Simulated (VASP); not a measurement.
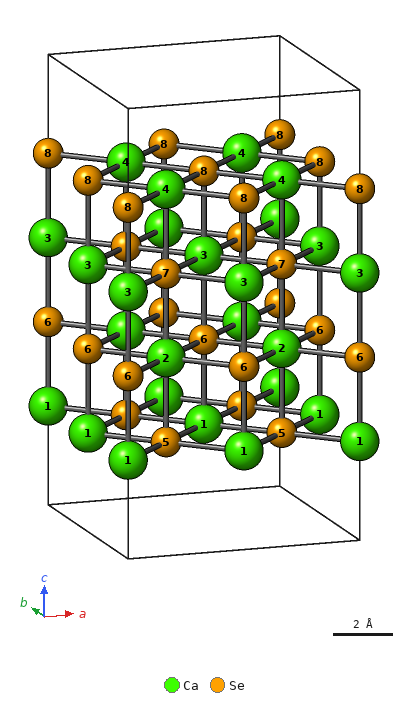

The input geometry (ball-and-stick view of the 2 × 2 repeat of the cell, with the vacuum cut short, seen slightly off an axis; atoms are numbered from 1 in the order of the input). An atom can appear more than once, as a periodic image.

Run report: CaSe, geometry relaxation (part 1 of 4)

System: CaSe (slab, 8 atoms in the cell).
Method: Kohn-Sham DFT of a periodic cell, PBE, VASP PAW PBE potentials, recommended, no spin polarisation (VASP 6.6.1).

**INCAR**
```
  PREC = Accurate
  ENCUT = 520
  EDIFF = 1E-7
  ISMEAR = 0
  SIGMA = 0.03
  LREAL = False
  LASPH = True
  NELM = 120
  ALGO = Normal
  ISIF = 2
  LWAVE = False
  LCHARG = False
  LDIPOL = True
  IDIPOL = 3
  DIPOL = 0.5 0.5 0.500
  GGA = PE
  IBRION = 2
  NSW = 90
  EDIFFG = -0.01
  KPAR = 2
```

**KPOINTS**
```
Automatic mesh
0
Gamma
  6 6 1
```

**POSCAR**
```
CaSe
1.0
    4.2181464700      0.0000000000      0.0000000000
    0.0000000000      4.2181464700      0.0000000000
    0.0000000000      0.0000000000     22.9480400000
Ca Se
4 4
Direct
    0.0000000000      0.0000000000      0.3050369400
    0.5000000000      0.5000000000      0.4350123100
    1.0000000000      1.0000000000      0.5649876900
    0.5000000000      0.5000000000      0.6949630600
    0.5000000000      0.5000000000      0.3050369400
    0.0000000000      1.0000000000      0.4350123100
    0.5000000000      0.5000000000      0.5649876900
    0.0000000000      1.0000000000      0.6949630600
```

Hardware: 2 threads of Intel Xeon (Sapphire Rapids), 64 GiB of memory available, shared host.

Run as:
```bash
cat potpaw_PBE.64/Ca_sv/POTCAR potpaw_PBE.64/Se/POTCAR > POTCAR
mpirun -np 2 vasp_std > vasp.out
```

**OSZICAR**
```
N       E                     dE             d eps       ncg     rms          rms(c)
DAV:   1     0.574286249998E+03    0.57429E+03   -0.29112E+04   872   0.141E+03
DAV:   2     0.114356733087E+02   -0.56285E+03   -0.55266E+03   970   0.379E+02
DAV:   3    -0.345572266824E+02   -0.45993E+02   -0.45762E+02  1088   0.851E+01
DAV:   4    -0.382638969312E+02   -0.37067E+01   -0.37012E+01  1368   0.245E+01
DAV:   5    -0.384763101040E+02   -0.21241E+00   -0.21238E+00  1248   0.461E+00    0.878E+00
DAV:   6    -0.373478632015E+02    0.11284E+01   -0.23096E+00   888   0.489E+00    0.530E+00
DAV:   7    -0.370884491778E+02    0.25941E+00   -0.16397E+00   984   0.451E+00    0.143E+00
DAV:   8    -0.370804781178E+02    0.79711E-02   -0.29416E-01   950   0.204E+00    0.413E-01
DAV:   9    -0.370772538839E+02    0.32242E-02   -0.27633E-02  1120   0.564E-01    0.276E-01
DAV:  10    -0.370758359955E+02    0.14179E-02   -0.68468E-03   874   0.293E-01    0.135E-01
DAV:  11    -0.370721074391E+02    0.37286E-02   -0.73465E-03   880   0.241E-01    0.935E-02
DAV:  12    -0.370724696643E+02   -0.36223E-03   -0.16730E-03   970   0.152E-01    0.576E-02
DAV:  13    -0.370721753048E+02    0.29436E-03   -0.54858E-04   880   0.855E-02    0.382E-02
DAV:  14    -0.370727113108E+02   -0.53601E-03   -0.33128E-04  1024   0.690E-02    0.240E-02
DAV:  15    -0.370728312441E+02   -0.11993E-03   -0.23421E-04   862   0.461E-02    0.160E-02
DAV:  16    -0.370731268244E+02   -0.29558E-03   -0.66527E-05   978   0.195E-02    0.854E-03
DAV:  17    -0.370736752363E+02   -0.54841E-03   -0.45746E-05   874   0.160E-02    0.557E-03
DAV:  18    -0.370740684037E+02   -0.39317E-03   -0.62043E-05   834   0.145E-02    0.307E-03
DAV:  19    -0.370741760079E+02   -0.10760E-03   -0.18435E-05   740   0.672E-03    0.157E-03
DAV:  20    -0.370741910401E+02   -0.15032E-04   -0.13096E-06   832   0.269E-03    0.597E-04
DAV:  21    -0.370741964876E+02   -0.54475E-05   -0.47810E-07   652   0.152E-03    0.278E-04
DAV:  22    -0.370741964634E+02    0.24172E-07   -0.25912E-08   584   0.528E-04
   1 F= -.37074196E+02 E0= -.37074196E+02  d E =-.370742E+02
       N       E                     dE             d eps       ncg     rms          rms(c)
DAV:   1    -0.370905225155E+02   -0.16326E-01   -0.30196E+00   760   0.897E+00    0.561E-01
DAV:   2    -0.370982090703E+02   -0.76866E-02   -0.11488E-01   876   0.174E+00    0.253E-01
DAV:   3    -0.370979927160E+02    0.21635E-03   -0.39428E-03  1154   0.255E-01    0.141E-01
DAV:   4    -0.370977943356E+02    0.19838E-03   -0.54587E-04   920   0.121E-01    0.404E-02
DAV:   5    -0.370978012284E+02   -0.68928E-05   -0.26932E-04  1096   0.577E-02    0.178E-02
DAV:   6    -0.370978119140E+02   -0.10686E-04   -0.40809E-05  1184   0.205E-02    0.157E-02
DAV:   7    -0.370978296190E+02   -0.17705E-04   -0.50219E-06   866   0.876E-03    0.670E-03
DAV:   8    -0.370978540827E+02   -0.24464E-04   -0.62737E-06   826   0.835E-03    0.234E-03
DAV:   9    -0.370978632152E+02   -0.91325E-05   -0.93162E-07   706   0.290E-03    0.136E-03
DAV:  10    -0.370978737125E+02   -0.10497E-04   -0.16696E-06   672   0.266E-03    0.856E-04
DAV:  11    -0.370978795348E+02   -0.58223E-05   -0.93060E-07   724   0.214E-03    0.658E-04
DAV:  12    -0.370978822565E+02   -0.27217E-05   -0.42359E-07   682   0.131E-03    0.276E-04
DAV:  13    -0.370978837255E+02   -0.14690E-05   -0.19968E-07   690   0.114E-03    0.372E-04
DAV:  14    -0.370978841995E+02   -0.47399E-06   -0.26940E-08   584   0.537E-04    0.157E-04
DAV:  15    -0.370978847647E+02   -0.56523E-06   -0.71452E-08   602   0.649E-04    0.141E-04
DAV:  16    -0.370978850529E+02   -0.28815E-06   -0.25493E-08   574   0.418E-04    0.558E-05
DAV:  17    -0.370978851364E+02   -0.83467E-07   -0.74338E-09   530   0.213E-04
   2 F= -.37097885E+02 E0= -.37097885E+02  d E =-.236887E-01
       N       E                     dE             d eps       ncg     rms          rms(c)
DAV:   1    -0.370727676744E+02    0.25117E-01   -0.20597E+01   760   0.234E+01    0.145E+00
DAV:   2    -0.371240899318E+02   -0.51322E-01   -0.76034E-01   870   0.447E+00    0.662E-01
DAV:   3    -0.371228776875E+02    0.12122E-02   -0.27417E-02  1138   0.664E-01    0.367E-01
DAV:   4    -0.371217630354E+02    0.11147E-02   -0.38265E-03   928   0.317E-01    0.110E-01
DAV:   5    -0.371219346531E+02   -0.17162E-03   -0.16087E-03  1088   0.145E-01    0.432E-02
DAV:   6    -0.371220442723E+02   -0.10962E-03   -0.25195E-04  1202   0.527E-02    0.329E-02
DAV:   7    -0.371221793240E+02   -0.13505E-03   -0.45010E-05   838   0.264E-02    0.128E-02
DAV:   8    -0.371223367925E+02   -0.15747E-03   -0.43694E-05   832   0.209E-02    0.625E-03
DAV:   9    -0.371224173256E+02   -0.80533E-04   -0.17243E-05   894   0.110E-02    0.290E-03
DAV:  10    -0.371224485368E+02   -0.31211E-04   -0.46436E-06   832   0.528E-03    0.211E-03
DAV:  11    -0.371224812703E+02   -0.32734E-04   -0.85815E-06   712   0.589E-03    0.123E-03
DAV:  12    -0.371224875066E+02   -0.62363E-05   -0.11609E-06   768   0.234E-03    0.885E-04
DAV:  13    -0.371224928844E+02   -0.53778E-05   -0.12499E-06   702   0.264E-03    0.656E-04
DAV:  14    -0.371224939069E+02   -0.10225E-05   -0.14001E-07   672   0.124E-03    0.341E-04
DAV:  15    -0.371224953918E+02   -0.14849E-05   -0.25657E-07   654   0.128E-03    0.349E-04
DAV:  16    -0.371224958865E+02   -0.49467E-06   -0.60258E-08   604   0.793E-04    0.906E-05
DAV:  17    -0.371224960139E+02   -0.12736E-06   -0.11638E-08   536   0.368E-04    0.122E-04
DAV:  18    -0.371224960795E+02   -0.65632E-07   -0.54701E-09   548   0.241E-04
   3 F= -.37122496E+02 E0= -.37122496E+02  d E =-.482996E-01
       N       E                     dE             d eps       ncg     rms          rms(c)
DAV:   1    -0.371224132300E+02    0.82784E-04   -0.72005E-02   760   0.140E+00    0.863E-02
DAV:   2    -0.371225941751E+02   -0.18095E-03   -0.27207E-03   876   0.269E-01    0.388E-02
DAV:   3    -0.371225893815E+02    0.47936E-05   -0.92659E-05  1162   0.391E-02    0.218E-02
DAV:   4    -0.371225850758E+02    0.43057E-05   -0.12972E-05   920   0.184E-02    0.615E-03
DAV:   5    -0.371225853260E+02   -0.25022E-06   -0.55388E-06   928   0.856E-03    0.267E-03
DAV:   6    -0.371225854929E+02   -0.16696E-06   -0.92986E-07  1064   0.317E-03    0.225E-03
DAV:   7    -0.371225856955E+02   -0.20252E-06   -0.96978E-08   592   0.138E-03    0.108E-03
DAV:   8    -0.371225860238E+02   -0.32833E-06   -0.14137E-07   614   0.132E-03    0.312E-04
DAV:   9    -0.371225861410E+02   -0.11722E-06   -0.28264E-08   554   0.644E-04    0.316E-04
DAV:  10    -0.371225860787E+02    0.62279E-07   -0.14868E-08   538   0.394E-04
   4 F= -.37122586E+02 E0= -.37122586E+02  d E =-.483896E-01
       N       E                     dE             d eps       ncg     rms          rms(c)
DAV:   1    -0.371254162671E+02   -0.28301E-02   -0.12047E+00   760   0.655E+00    0.345E-01
DAV:   2    -0.371284838592E+02   -0.30676E-02   -0.43293E-02   858   0.126E+00    0.157E-01
DAV:   3    -0.371285456139E+02   -0.61755E-04   -0.14200E-03  1232   0.158E-01    0.867E-02
DAV:   4    -0.371285154719E+02    0.30142E-04   -0.12126E-04   890   0.580E-02    0.283E-02
DAV:   5    -0.371285158537E+02   -0.38179E-06   -0.32806E-05  1104   0.215E-02    0.700E-03
DAV:   6    -0.371285164644E+02   -0.61072E-06   -0.60116E-06  1188   0.837E-03    0.364E-03
DAV:   7    -0.371285182609E+02   -0.17965E-05   -0.11746E-06   816   0.556E-03    0.125E-03
DAV:   8    -0.371285204609E+02   -0.21999E-05   -0.34881E-07   690   0.234E-03    0.876E-04
DAV:   9    -0.371285230172E+02   -0.25563E-05   -0.27607E-07   674   0.171E-03    0.595E-04
DAV:  10    -0.371285262243E+02   -0.32071E-05   -0.53077E-07   686   0.195E-03    0.408E-04
DAV:  11    -0.371285272125E+02   -0.98823E-06   -0.95941E-08   648   0.979E-04    0.342E-04
DAV:  12    -0.371285281067E+02   -0.89422E-06   -0.97601E-08   630   0.698E-04    0.176E-04
DAV:  13    -0.371285284689E+02   -0.36220E-06   -0.21725E-08   572   0.484E-04    0.675E-05
DAV:  14    -0.371285287271E+02   -0.25821E-06   -0.22641E-08   554   0.313E-04    0.614E-05
DAV:  15    -0.371285288955E+02   -0.16841E-06   -0.14502E-08   546   0.234E-04    0.310E-05
DAV:  16    -0.371285289585E+02   -0.62970E-07   -0.45596E-09   530   0.132E-04
   5 F= -.37128529E+02 E0= -.37128529E+02  d E =-.594288E-02
       N       E                     dE             d eps       ncg     rms          rms(c)
DAV:   1    -0.371183730409E+02    0.10156E-01   -0.59829E+00   760   0.146E+01    0.769E-01
DAV:   2    -0.371336618045E+02   -0.15289E-01   -0.21557E-01   876   0.281E+00    0.350E-01
DAV:   3    -0.371339770948E+02   -0.31529E-03   -0.71102E-03  1240   0.358E-01    0.194E-01
DAV:   4    -0.371338375974E+02    0.13950E-03   -0.61610E-04   904   0.132E-01    0.636E-02
DAV:   5    -0.371338425421E+02   -0.49447E-05   -0.16603E-04  1098   0.490E-02    0.151E-02
DAV:   6    -0.371338460972E+02   -0.35551E-05   -0.30164E-05  1164   0.192E-02    0.831E-03
DAV:   7    -0.371338540489E+02   -0.79517E-05   -0.65823E-06   986   0.125E-02    0.279E-03
DAV:   8    -0.371338625623E+02   -0.85134E-05   -0.18181E-06   922   0.513E-03    0.210E-03
DAV:   9    -0.371338721861E+02   -0.96238E-05   -0.14657E-06   736   0.409E-03    0.121E-03
DAV:  10    -0.371338818969E+02   -0.97108E-05   -0.20827E-06   708   0.323E-03    0.846E-04
DAV:  11    -0.371338864013E+02   -0.45045E-05   -0.93705E-07   730   0.242E-03    0.760E-04
DAV:  12    -0.371338877534E+02   -0.13521E-05   -0.14711E-07   666   0.866E-04    0.290E-04
DAV:  13    -0.371338884900E+02   -0.73657E-06   -0.68675E-08   606   0.773E-04    0.156E-04
DAV:  14    -0.371338889443E+02   -0.45427E-06   -0.38800E-08   580   0.494E-04    0.137E-04
DAV:  15    -0.371338892260E+02   -0.28175E-06   -0.25011E-08   582   0.302E-04    0.920E-05
DAV:  16    -0.371338893398E+02   -0.11379E-06   -0.83753E-09   538   0.205E-04    0.321E-05
DAV:  17    -0.371338893888E+02   -0.48968E-07   -0.41879E-09   542   0.133E-04
   6 F= -.37133889E+02 E0= -.37133889E+02  d E =-.113033E-01
       N       E                     dE             d eps       ncg     rms          rms(c)
DAV:   1    -0.371338747442E+02    0.14596E-04   -0.50245E-03   772   0.423E-01    0.222E-02
DAV:   2    -0.371338874474E+02   -0.12703E-04   -0.18021E-04   870   0.814E-02    0.101E-02
DAV:   3    -0.371338876933E+02   -0.24590E-06   -0.58357E-06  1224   0.101E-02    0.559E-03
DAV:   4    -0.371338875826E+02    0.11071E-06   -0.48562E-07   818   0.364E-03    0.182E-03
DAV:   5    -0.371338875773E+02    0.53105E-08   -0.10490E-07   600   0.150E-03
   7 F= -.37133888E+02 E0= -.37133888E+02  d E =-.113015E-01
       N       E                     dE             d eps       ncg     rms          rms(c)
DAV:   1    -0.371339188003E+02   -0.31218E-04   -0.32166E-02   760   0.105E+00    0.615E-02
DAV:   2    -0.371340091580E+02   -0.90358E-04   -0.12335E-03   856   0.202E-01    0.245E-02
DAV:   3    -0.371340052421E+02    0.39159E-05   -0.42525E-05  1162   0.274E-02    0.145E-02
DAV:   4    -0.371340037992E+02    0.14429E-05   -0.11583E-05   930   0.132E-02    0.392E-03
DAV:   5    -0.371340040185E+02   -0.21923E-06   -0.16386E-06   802   0.586E-03    0.241E-03
DAV:   6    -0.371340040296E+02   -0.11078E-07   -0.18721E-07   776   0.169E-03
   8 F= -.37134004E+02 E0= -.37134004E+02  d E =-.116452E-03
       N       E                     dE             d eps       ncg     rms          rms(c)
DAV:   1    -0.371339182570E+02    0.85761E-04   -0.58597E-02   760   0.142E+00    0.829E-02
DAV:   2    -0.371340828076E+02   -0.16455E-03   -0.22518E-03   838   0.272E-01    0.334E-02
DAV:   3    -0.371340756609E+02    0.71467E-05   -0.78281E-05  1196   0.371E-02    0.198E-02
DAV:   4    -0.371340729370E+02    0.27239E-05   -0.21215E-05   928   0.179E-02    0.541E-03
DAV:   5    -0.371340734522E+02   -0.51520E-06   -0.30905E-06   892   0.797E-03    0.328E-03
DAV:   6    -0.371340734896E+02   -0.37435E-07   -0.40657E-07   952   0.221E-03
   9 F= -.37134073E+02 E0= -.37134073E+02  d E =-.185912E-03
       N       E                     dE             d eps       ncg     rms          rms(c)
DAV:   1    -0.371340699096E+02    0.35426E-05   -0.20385E-03   784   0.264E-01    0.154E-02
DAV:   2    -0.371340758234E+02   -0.59138E-05   -0.79464E-05   856   0.510E-02    0.659E-03
DAV:   3    -0.371340756108E+02    0.21259E-06   -0.27981E-06  1202   0.698E-03    0.397E-03
DAV:   4    -0.371340756213E+02   -0.10574E-07   -0.79051E-07   800   0.348E-03
  10 F= -.37134076E+02 E0= -.37134076E+02  d E =-.188044E-03
       N       E                     dE             d eps       ncg     rms          rms(c)
DAV:   1    -0.371340626607E+02    0.12950E-04   -0.25391E-02   760   0.924E-01    0.562E-02
DAV:   2    -0.371341435382E+02   -0.80878E-04   -0.10384E-03   838   0.184E-01    0.228E-02
DAV:   3    -0.371341408366E+02    0.27016E-05   -0.26352E-05  1120   0.241E-02    0.142E-02
DAV:   4    -0.371341389830E+02    0.18536E-05   -0.10231E-05   928   0.150E-02    0.449E-03
DAV:   5    -0.371341394351E+02   -0.45213E-06   -0.30922E-06   768   0.653E-03    0.215E-03
DAV:   6    -0.371341394903E+02   -0.55187E-07   -0.22988E-07   752   0.182E-03
  11 F= -.37134139E+02 E0= -.37134139E+02  d E =-.638690E-04
```

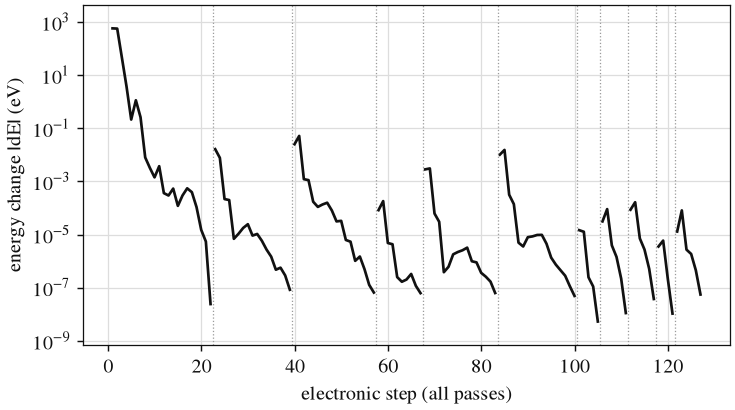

Convergence of the self-consistent field: energy change |dE| against the electronic step. Each stretch between dotted lines is the SCF of one geometry step of a relaxation. The 11 ionic steps take 4 to 22 electronic steps each. The density is held fixed in the first few steps, and dE rises again when its update begins.

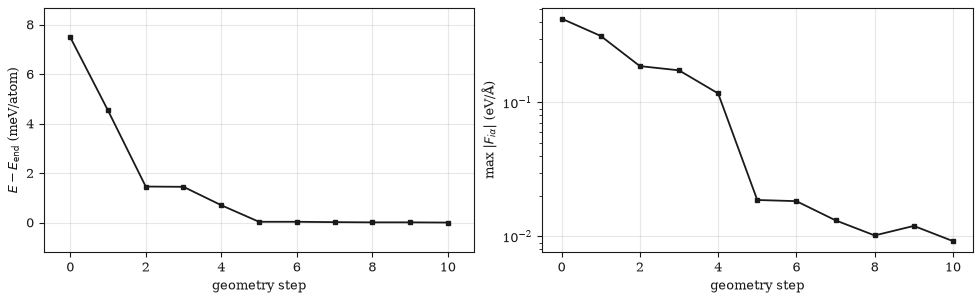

Progress of the relaxation, step by step (steps are counted from 0).

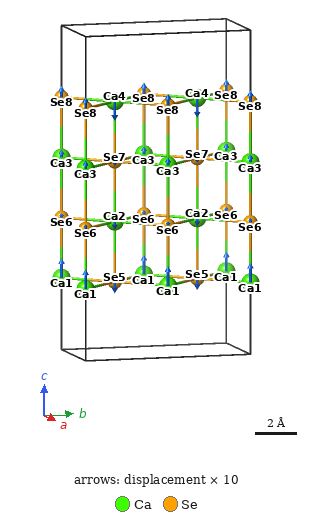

The starting structure with the displacements as blue arrows, magnified 10 times (ball-and-stick view of the 1 × 2 repeat of the cell, with the vacuum cut short, seen slightly off an axis). Over 10 geometry steps the energy falls by 7.5 meV per atom. Largest force component: 0.42 eV/Å at the start, 0.0092 eV/Å at the end. The largest moves, 0.097 Å, are those of Ca1 and Ca4. By element the largest moves are Ca 0.097 Å, Se 0.058 Å. The lattice vectors keep their values. Among the contacts that change: Ca1–Se6 2.983 → 2.907 Å, Ca2–Se5 2.983 → 3.001 Å, Ca1–Se5 2.983 → 2.987 Å. Among the angles that change: Se8–Ca4–Se8 180.0° → 174.0°, Ca1–Se5–Ca1 180.0° → 174.0°, Se7–Ca4–Se8 90.0° → 93.0°. (Atoms are counted from 1 in the order of the input.)

**Parts of OUTCAR**
```
PREC = Accurate
   ENCUT = 520
   EDIFF = 1E-7
   ISMEAR = 0
   LREAL = False
   LASPH = True
   NELM = 120
   ISIF = 2
   GGA = PE
   IBRION = 2
   NSW = 90
   EDIFFG = -0.01

 ion  position               nearest neighbor table
   1  0.000  0.000  0.305-   5 2.98   5 2.98   5 2.98   5 2.98   6 2.98
   2  0.500  0.500  0.435-   6 2.98   6 2.98   6 2.98   6 2.98   5 2.98   7 2.98
   3  0.000  0.000  0.565-   7 2.98   7 2.98   7 2.98   7 2.98   8 2.98   6 2.98
   4  0.500  0.500  0.695-   8 2.98   8 2.98   8 2.98   8 2.98   7 2.98
   5  0.500  0.500  0.305-   1 2.98   1 2.98   1 2.98   1 2.98   2 2.98
   6  0.000  0.000  0.435-   2 2.98   2 2.98   2 2.98   2 2.98   1 2.98   3 2.98
   7  0.500  0.500  0.565-   3 2.98   3 2.98   3 2.98   3 2.98   4 2.98   2 2.98
   8  0.000  0.000  0.695-   4 2.98   4 2.98   4 2.98   4 2.98   3 2.98

  LATTYP: Found a simple tetragonal cell.
 ALAT       =     4.2181464700
 C/A-ratio  =     5.4403136930

  Lattice vectors:

 A1 = (   4.2181464700,   0.0000000000,   0.0000000000)
 A2 = (   0.0000000000,   4.2181464700,   0.0000000000)
 A3 = (   0.0000000000,   0.0000000000,  22.9480400000)

Analysis of symmetry for initial positions (statically):
=====================================================================
 Subroutine PRICEL returns:
 Original cell was already a primitive cell.

 Routine SETGRP: Setting up the symmetry group for a
 simple tetragonal supercell.

 Subroutine GETGRP returns: Found 16 space group operations
 (whereof  8 operations were pure point group operations)
 out of a pool of 16 trial point group operations.

The static configuration has the point symmetry C_4v.
 The point group associated with its full space group is D_4h.

Analysis of symmetry for dynamics (positions and initial velocities):
=====================================================================
 Subroutine PRICEL returns:
 Original cell was already a primitive cell.

 Routine SETGRP: Setting up the symmetry group for a
 simple tetragonal supercell.

 Subroutine GETGRP returns: Found 16 space group operations
 (whereof  8 operations were pure point group operations)
 out of a pool of 16 trial point group operations.

The dynamic configuration has the point symmetry C_4v.
 The point group associated with its full space group is D_4h.

 Subroutine INISYM returns: Found 16 space group operations
 (whereof  8 operations are pure point group operations),
 and found     1 'primitive' translations

----------------------------------------------------------------------------------------

                                     Primitive cell

  volume of cell :     408.3090

  direct lattice vectors                    reciprocal lattice vectors
     4.218146470  0.000000000  0.000000000     0.237070952  0.000000000  0.000000000
     0.000000000  4.218146470  0.000000000     0.000000000  0.237070952  0.000000000
     0.000000000  0.000000000 22.948040000     0.000000000  0.000000000  0.043576706

  length of vectors
     4.218146470  4.218146470 22.948040000     0.237070952  0.237070952  0.043576706
```

The PBE relaxation behind this (8 atoms in its input) took 12 min of wall time on 2 MPI ranks of Intel Xeon Platinum 8488C (Sapphire Rapids). The machine was shared, so the time is rough.
